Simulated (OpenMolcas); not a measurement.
CoH$_{2}$SCl$_{5}$ (charge −2): single-point calculation (part 1 of 3)

- system: CoH$_{2}$SCl$_{5}$, charge −2, multiplicity 3
- method: NEVPT2/ANO-R1, sfX2C (OpenMolcas 26.06)

The geometry is that of the parent species in another charge or spin state. The geometry comes from this level: GFN2-xTB.

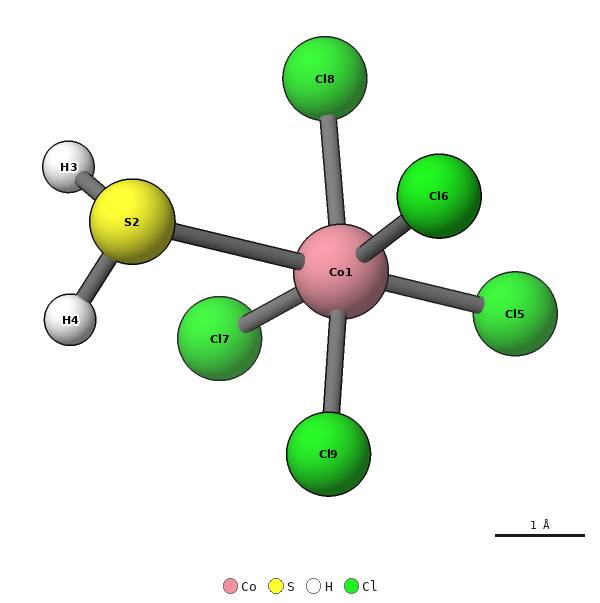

**Figure 1.** The structure (ball-and-stick view, seen at a tilt; atoms are numbered from 1 in the order of the input). Sticks mark near contacts. Bond lengths as drawn: Cl–Co 2.31 to 2.38 Å, Co–S 2.78 Å and H–S 1.33 Å.

**Input file**
```
>>> EXPORT MOLCAS_PRINT=2

&GATEWAY
 BasisSet
 Co.ANO-R1....
 Co1 0.188860 0.001080 -0.819320 angstrom
 End of Basis
 BasisSet
 S.ANO-R1....
 S2 0.156690 -0.002290 1.959120 angstrom
 End of Basis
 BasisSet
 H.ANO-R1....
 H3 -0.731620 0.943340 2.252690 angstrom
 H4 -0.720750 -0.957560 2.249790 angstrom
 End of Basis
 BasisSet
 Cl.ANO-R1....
 Cl5 0.198420 0.009290 -3.152280 angstrom
 Cl6 2.566330 0.006990 -0.644070 angstrom
 Cl7 -2.118790 -0.004250 -0.641510 angstrom
 Cl8 0.224060 2.332860 -0.596540 angstrom
 Cl9 0.236790 -2.329470 -0.607880 angstrom
 End of Basis
 RICD
 Finite
 RX2C

&SEWARD

&RASSCF
 FileOrb = $CurrDir/step2.RasOrb
 Spin = 3
 Nactel = 6 0 0
 Inactive = 63
 Ras2 = 5
 OrbListing = NoCore
 OrbAppear = Compact

&CASPT2
 SC-NEVPT2
```

Launch command:
```bash
export MOLCAS_MEM=1860
pymolcas step8.input > step8.log
```

**The program's output**
```
--- Start Module: gateway ---

                                              &GATEWAY

                       available to each process: 1.9 GB of memory, 1 thread

++    Symmetry information:
      ---------------------

                    Character Table for C1

                             E
                    a        1  x, y, xy, Rz, z, xz, Ry, yz, Rx, I
--

++    Basis set information:
      ----------------------

      Basis set label: CO.ANO-R...5S3P2D1F.

      Electronic valence basis set:
      ------------------
      Associated Effective Charge  27.000000 au
      Associated Actual Charge     27.000000 au
      Nuclear Model: Finite nucleus - Gaussian distribution
        Gaussian exponent, Xi/bohr**(-2):  2.87167E+08

      Shell  nPrim  nBasis  Cartesian Spherical Contaminant
         s      20       5        X
         p      12       3        X
         d       9       2                 X
         f       5       1                 X

      Basis set label: S.ANO-R...4S3P1D.

      Electronic valence basis set:
      ------------------
      Associated Effective Charge  16.000000 au
      Associated Actual Charge     16.000000 au
      Nuclear Model: Finite nucleus - Gaussian distribution
        Gaussian exponent, Xi/bohr**(-2):  4.04080E+08

      Shell  nPrim  nBasis  Cartesian Spherical Contaminant
         s      17       4        X
         p      11       3        X
         d       7       1                 X

      Basis set label: H.ANO-R...2S1P.

      Electronic valence basis set:
      ------------------
      Associated Effective Charge   1.000000 au
      Associated Actual Charge      1.000000 au
      Nuclear Model: Finite nucleus - Gaussian distribution
        Gaussian exponent, Xi/bohr**(-2):  2.12482E+09

      Shell  nPrim  nBasis  Cartesian Spherical Contaminant
         s       7       2        X
         p       4       1        X

      Basis set label: CL.ANO-R...4S3P1D.

      Electronic valence basis set:
      ------------------
      Associated Effective Charge  17.000000 au
      Associated Actual Charge     17.000000 au
      Nuclear Model: Finite nucleus - Gaussian distribution
        Gaussian exponent, Xi/bohr**(-2):  3.84638E+08

      Shell  nPrim  nBasis  Cartesian Spherical Contaminant
         s      17       4        X
         p      11       3        X
         d       7       1                 X
--

++    Molecular structure info:
      -------------------------

                    ************************************************
                    **** Cartesian Coordinates / bohr, angstrom ****
                    ************************************************

     Center  Label                x              y              z                     x              y              z
        1      CO1              0.356894       0.002041      -1.548290              0.188860       0.001080      -0.819320
        2      S2               0.296101      -0.004327       3.702200              0.156690      -0.002290       1.959120
        3      H3              -1.382561       1.782654       4.256967             -0.731620       0.943340       2.252690
        4      H4              -1.362020      -1.809526       4.251487             -0.720750      -0.957560       2.249790
        5      CL5              0.374959       0.017556      -5.956946              0.198420       0.009290      -3.152280
        6      CL6              4.849661       0.013209      -1.217116              2.566330       0.006990      -0.644070
        7      CL7             -4.003933      -0.008031      -1.212278             -2.118790      -0.004250      -0.641510
        8      CL8              0.423412       4.408466      -1.127297              0.224060       2.332860      -0.596540
        9      CL9              0.447468      -4.402060      -1.148727              0.236790      -2.329470      -0.607880

                    ***************************************
                    *    InterNuclear Distances / bohr    *
                    ***************************************

               1 CO1           2 S2            3 H3            4 H4            5 CL5           6 CL6
    1 CO1      0.000000
    2 S2       5.250846        0.000000
    3 H3       6.316431        2.513758        0.000000
    4 H4       6.314575        2.511936        3.592243        0.000000
    5 CL5      4.408720        9.659493       10.513252       10.515105        0.000000
    6 CL6      4.504970        6.703349        8.481575        8.474253        6.518356        0.000000
    7 CL7      4.373764        6.530115        6.323827        6.330704        6.456564        8.853620
    8 CL8      4.426991        6.543165        6.256735        8.413235        6.527477        6.238432
    9 CL9      4.423117        6.549386        8.415535        6.257618        6.531251        6.235269

               7 CL7           8 CL8           9 CL9
    7 CL7      0.000000
    8 CL8      6.254123        0.000000
    9 CL9      6.255118        8.810586        0.000000

                    *******************************************
                    *    InterNuclear Distances / angstrom    *
                    *******************************************

               1 CO1           2 S2            3 H3            4 H4            5 CL5           6 CL6
    1 CO1      0.000000
    2 S2       2.778628        0.000000
    3 H3       3.342511        1.330223        0.000000
    4 H4       3.341529        1.329259        1.900933        0.000000
    5 CL5      2.332994        5.111583        5.563373        5.564354        0.000000
    6 CL6      2.383928        3.547259        4.488256        4.484381        3.449365        0.000000
    7 CL7      2.314496        3.455588        3.346425        3.350064        3.416667        4.685134
    8 CL8      2.342663        3.462494        3.310922        4.452092        3.454192        3.301236
    9 CL9      2.340613        3.465786        4.453309        3.311389        3.456189        3.299562

               7 CL7           8 CL8           9 CL9
    7 CL7      0.000000
    8 CL8      3.309539        0.000000
    9 CL9      3.310066        4.662361        0.000000

                    **************************************
                    *    Valence Bond Angles / degree    *
                    **************************************
                          Atom centers                 Phi
                      3 H3       2 S2       4 H4        91.25
--

            Nuclear Potential Energy           1265.96608947 au

--- Stop Module: gateway /rc=_RC_ALL_IS_WELL_ ---
--- Module gateway spent 2 seconds ---

--- Start Module: seward ---

                                              &SEWARD

                       available to each process: 1.9 GB of memory, 1 thread

               SEWARD will generate:
                  Multipole Moment integrals up to order  2
                  Kinetic Energy integrals
                  Nuclear Attraction integrals (finite nuclei - Gaussian type)
                  One-Electron Hamiltonian integrals
                  Velocity integrals
                  Relativistic X2C integrals
                  Orbital angular momentum around (  0.3767   0.0036  -1.2591 )
                  Velocity quadrupole around (  0.3767   0.0036  -1.2591 )
                  Atomic mean-field integrals
                  RI decomposed two-electron repulsion integrals stored Cholesky style
                   - acCD auxiliary basis
                   - CD Threshold:   1.00E-04

                   Integrals are discarded if absolute value <: 1.00E-14
                   Integral cutoff threshold is set to       <: 1.00E-16

            Nuclear Potential Energy           1265.96608947 au

      Basis set specifications :
      Symmetry species         a
      Basis functions          149

--- Stop Module: seward /rc=_RC_ALL_IS_WELL_ ---
--- Module seward spent 14 seconds ---

--- Start Module: rasscf ---

                                              &RASSCF

                       available to each process: 1.9 GB of memory, 1 thread

      Header of the ONEINT file:
      --------------------------

      OrdInt status: non-squared

      Cartesian coordinates in angstrom:
      -----------------------------------------------------
      No.  Label        X            Y            Z
      -----------------------------------------------------
       1   CO1        0.18886000   0.00108000  -0.81932000
       2   S2         0.15669000  -0.00229000   1.95912000
       3   H3        -0.73162000   0.94334000   2.25269000
       4   H4        -0.72075000  -0.95756000   2.24979000
       5   CL5        0.19842000   0.00929000  -3.15228000
       6   CL6        2.56633000   0.00699000  -0.64407000
       7   CL7       -2.11879000  -0.00425000  -0.64151000
       8   CL8        0.22406000   2.33286000  -0.59654000
       9   CL9        0.23679000  -2.32947000  -0.60788000
      -----------------------------------------------------
      Nuclear repulsion energy = 1265.96608947

++    Wave function specifications:
      -----------------------------

      Number of closed shell electrons         126
      Number of electrons in active shells       6
      Max number of holes in RAS1 space          0
      Max nr of electrons in RAS3 space          0
      Number of inactive orbitals               63
      Number of active orbitals                  5
      Number of secondary orbitals              81
      Spin quantum number                      1.0
      State symmetry                             1
--

++    Orbital specifications:
      -----------------------

      Symmetry species                           1
                                                 a
      Frozen orbitals                            0
      Inactive orbitals                         63
      Active orbitals                            5
      RAS1 orbitals                              0
      RAS2 orbitals                              5
      RAS3 orbitals                              0
      Secondary orbitals                        81
      Deleted orbitals                           0
      Number of basis functions                149
--

++    CI expansion specifications:
      ----------------------------

      Number of CSFs                            45
      Number of determinants                    50
      Number of root(s) required                 1
      Root chosen for geometry opt.              1
      CI root used                               1

      highest root included in the CI            1
      max. size of the explicit Hamiltonian     45
--

++    Optimization specifications:
      ----------------------------

      RASSCF algorithm: LK RI/DF
      Maximum number of macro iterations       200
      Maximum number of SX iterations          100
      Threshold for RASSCF energy            1.000E-08
      Threshold for max MO rotation          1.000E-01
      Threshold for max BLB element          1.000E-04
      Level shift parameter                  5.000E-01
      Make Quasi-Newton update
--

      The MO-coefficients are taken from the file:
      step2.RasOrb
      Title: RASSCF average (pseudo-natural) orbitals

      Total molecular charge   -2.00

      ************************************************************************************************************************
      *                                            Wave function control section                                             *
      ************************************************************************************************************************

                                         RASSCF iterations: Energy and convergence statistics
                                         ----------------------------------------------------

          iter iter root      energy       change     param      element    value   shift minimum  type update hh:mm:ss
 Nr of preliminary CI iterations:   1
      Total energies have been shifted. Add                -4000.00 au
        1   1   28    1   -96.39800266    0.00E+00  -1.93E-02   39 149 1  1.59E-01*  0.50   0.00    SX    NO    0:00:02
        2   1   16    1   -96.40780599   -9.80E-03*  2.66E-02   49  64 1 -4.91E-02*  0.56   0.00    SX    NO    0:00:01
        3   1   25    1   -96.41009417   -2.29E-03* -1.61E-02   68 133 1  2.62E-02*  0.50   0.00    SX    NO    0:00:01
        4   1   18    1   -96.41124949   -1.16E-03*  1.67E-02   49  64 1 -3.15E-02*  0.54   0.00    SX    NO    0:00:01
        5   1   18    1   -96.41191594   -6.66E-04*  5.01E-03   65 135 1  1.55E-02*  0.50   0.71    QN   YES    0:00:01
        6   1   16    1   -96.41248691   -5.71E-04*  1.44E-02   49  64 1 -7.69E-03*  0.51   1.89    QN   YES    0:00:01
        7   1   14    1   -96.41289836   -4.11E-04*  9.69E-03   49  64 1 -6.14E-03*  0.51   1.41    QN   YES    0:00:01
        8   1   14    1   -96.41299952   -1.01E-04*  1.04E-02   49  64 1 -1.72E-03*  0.51   1.32    QN   YES    0:00:01
        9   1   14    1   -96.41303416   -3.46E-05*  3.84E-02   39 146 1 -9.13E-04*  0.51   1.91    QN   YES    0:00:01
       10   1   15    1   -96.41314409   -1.10E-04*  3.76E-01*  49  64 1  4.59E-03*  0.51   2.50    QN   YES    0:00:01
       11   1   30    1   -96.41608537   -2.94E-03*  2.32E-01*  37 146 1 -3.05E-02*  0.45   1.23    QN   YES    0:00:01
       12   1   51    1   -96.41191918    4.17E-03*  1.15E-01*  37 146 1 -4.21E-02*  0.42  -0.00    LS   YES    0:00:01
       13   1   24    1   -96.41515553   -3.24E-03* -7.93E-02   37 146 1 -3.32E-02*  0.43   1.96    SX   YES    0:00:01
       14   1   22    1   -96.42270657   -7.55E-03* -8.90E-02   36  66 1 -1.52E-02*  0.43   2.50    LS   YES    0:00:01
       15   1   21    1   -96.42765474   -4.95E-03* -1.63E-01*  49  64 1 -1.66E-02*  0.43   1.62    QN   YES    0:00:01
       16   1   21    1   -96.43207917   -4.42E-03* -1.59E-01*  49  64 1 -2.48E-02*  0.41   2.50    LS   YES    0:00:01
       17   1   28    1   -96.43388828   -1.81E-03*  9.04E-02   37 146 1  2.98E-02*  0.39   1.22    QN   YES    0:00:01
       18   1   31    1   -96.43744472   -3.56E-03*  1.62E-01*  49  64 1 -2.91E-02*  0.38   1.51    QN   YES    0:00:01
       19   1   23    1   -96.43974866   -2.30E-03* -2.89E-02   49  64 1 -2.50E-02*  0.38   0.96    QN   YES    0:00:01
       20   1   27    1   -96.43906155    6.87E-04* -2.04E-02   49 133 1 -3.13E-02*  0.38  -0.50    SX   YES    0:00:01
       21   1   23    1   -96.44331882   -4.26E-03* -1.38E-01*  49  64 1 -2.59E-02*  0.38   1.83    QN   YES    0:00:01
       22   1   19    1   -96.44495477   -1.64E-03* -4.83E-02   49 133 1 -2.69E-02*  0.37   0.60    QN   YES    0:00:01
       23   1   22    1   -96.45009040   -5.14E-03* -5.82E-02   37 147 1  2.97E-02*  0.37   1.09    QN   YES    0:00:01
       24   1   23    1   -96.45138648   -1.30E-03* -3.75E-02   36  66 1 -9.81E-03*  0.37   1.25    QN   YES    0:00:01
       25   1   19    1   -96.45237000   -9.84E-04* -1.18E-02   49 133 1  1.35E-02*  0.36   0.87    QN   YES    0:00:01
       26   1   23    1   -96.45267596   -3.06E-04* -1.63E-02   49 133 1  3.55E-03*  0.36   2.50    LS   YES    0:00:01
       27   1   23    1   -96.45258297    9.30E-05* -7.11E-03   39 149 1 -1.43E-02*  0.36   0.36    LS   YES    0:00:01
       28   1   23    1   -96.45269780   -1.15E-04*  9.00E-03   39 149 1 -1.05E-02*  0.36   1.50    QN   YES    0:00:01
       29   1   23    1   -96.45284708   -1.49E-04*  2.42E-02   49  64 1  2.55E-03*  0.36   1.84    QN   YES    0:00:01
       30   1   23    1   -96.45303184   -1.85E-04*  2.95E-02   39 149 1  4.20E-03*  0.36   1.67    QN   YES    0:00:01
       31   1   23    1   -96.45319237   -1.61E-04* -4.28E-02   39 149 1  7.00E-03*  0.36   2.16    QN   YES    0:00:01
       32   1   23    1   -96.45337711   -1.85E-04* -4.33E-02   37 147 1 -8.00E-03*  0.36   1.95    QN   YES    0:00:01
       33   1   23    1   -96.45355303   -1.76E-04* -4.03E-02   37 147 1 -7.00E-03*  0.36   1.68    QN   YES    0:00:01
       34   1   23    1   -96.45371913   -1.66E-04* -3.41E-02   49 133 1 -5.08E-03*  0.36   1.54    QN   YES    0:00:01
       35   1   23    1   -96.45388514   -1.66E-04* -4.18E-02   49 133 1 -4.46E-03*  0.36   1.53    QN   YES    0:00:01
       36   1   23    1   -96.45408878   -2.04E-04* -5.33E-02   39 149 1 -7.03E-03*  0.35   1.44    QN   YES    0:00:01
       37   1   23    1   -96.45434460   -2.56E-04* -7.06E-02   39 149 1 -8.02E-03*  0.35   1.43    QN   YES    0:00:01
       38   1   24    1   -96.45466704   -3.22E-04* -6.55E-02   37 147 1  8.37E-03*  0.35   1.27    QN   YES    0:00:01
       39   1   24    1   -96.45498216   -3.15E-04* -9.26E-02   49 133 1  5.00E-03*  0.35   1.39    QN   YES    0:00:01
       40   1   23    1   -96.45535401   -3.72E-04* -5.96E-02   49 133 1  8.34E-03*  0.36   1.19    QN   YES    0:00:01
       41   1   22    1   -96.45572558   -3.72E-04* -1.25E-01*  39 149 1  1.03E-02*  0.37   1.33    QN   YES    0:00:01
       42   1   23    1   -96.45614809   -4.23E-04* -5.30E-02   39 149 1  1.37E-02*  0.37   1.15    QN   YES    0:00:01
```

Time and hardware: the OpenMolcas run behind this (9 atoms in its input) took 2.9 min of wall time on one thread of Arm Neoverse V2. The host was shared with other jobs, which can slow a run.
